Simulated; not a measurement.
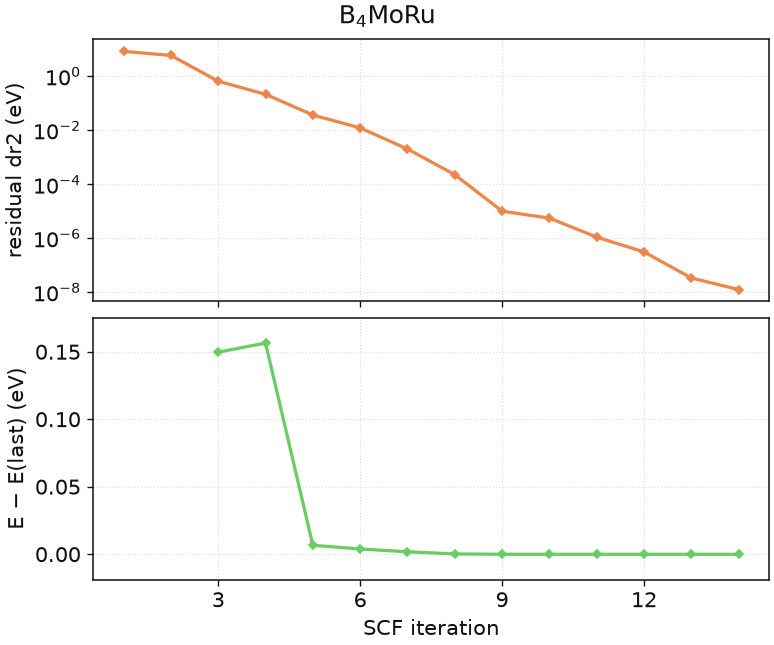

The plot shows the SCF iterations of a calculation: density residual dr2, Harris–Foulkes energy less its last value. dr2 is the charge part; the magnetisation has a residual of its own. The first two energies lie far off the scale and aren't drawn.

B4MoRu (6 atoms in the cell), run with an electronic-structure code.

```
crystal:
  lattice:
    - [0.0, 3.5283788859, 3.5283788859]
    - [3.5283788859, 0.0, 3.5283788859]
    - [3.5283788859, 3.5283788859, 0.0]
  atoms:
    - { symbol: B, position: [0.9147888622, 0.2556334133, 0.9147888622] }
    - { symbol: B, position: [0.9147888622, 0.9147888622, 0.9147888622] }
    - { symbol: B, position: [0.2556334133, 0.9147888622, 0.9147888622] }
    - { symbol: B, position: [0.9147888622, 0.9147888622, 0.2556334133] }
    - { symbol: Mo, position: [0.75, 0.75, 0.75], spin: 0.12 }
    - { symbol: Ru, position: [0.5, 0.5, 0.5], spin: 2.52 }
basis:
  ecutwfc: 420
kpoints:
  mp_grid: { grid: [10, 10, 10] }
hamiltonian:
  xc: pbe
scf:
  occupations: { method: gaussian, width: 0.1 }
  max_iter: 60
output:
  forces: true
  eigenvalues: true
  stress: true
magnetization:
  spin_polarized: true
  initial_magnetization: 40
```

Launched with:
```bash
dft run input.yaml --threads 1 --pin off --max-ram 2560MiB --backend cpu --events-out ev --progress --plain --runs-dir out
```

Did the calculation converge?

Answer. It converged, after 14 iterations. The residual falls at every step.

Is anything amiss with this input?

Answer. The input holds an odd setting (an impossible spin). The SCF closed; whether the result suffers can't be told from this run alone.

Timing: the run behind this (6 atoms in its input) needed 69 s of wall time on one thread of Arm Neoverse V1, with a peak memory of 0.54 GiB. The host was shared, and the program was a development build.
